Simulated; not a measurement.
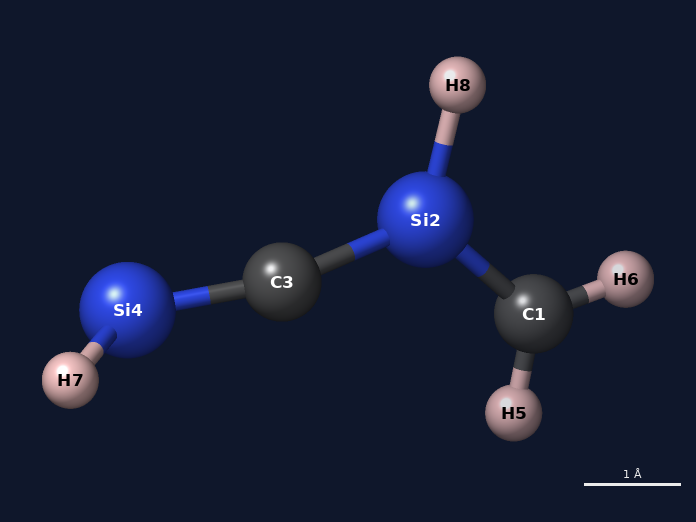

The atoms are numbered. The computed structure is the end point of a PBE0-D4/def2-TZVP optimisation. No frequency run is at hand to confirm it as a minimum.

Give these bond angles: Si2–C1–H5, Si2–C1–H6, H5–C1–H6, C1–Si2–C3, C1–Si2–H8, C3–Si2–H8, Si2–C3–Si4, C3–Si4–H7.

```tsv
angle	degrees
Si2–C1–H5	121.3
Si2–C1–H6	122.9
H5–C1–H6	115.8
C1–Si2–C3	122.0
C1–Si2–H8	119.1
C3–Si2–H8	118.7
Si2–C3–Si4	157.1
C3–Si4–H7	121.7
```

Time and hardware: the PBE0-D4/def2-TZVP run behind this (8 atoms in its input) took 42 s of wall time on 2 threads of Arm Neoverse V2. The host was shared, and the program was a development build.
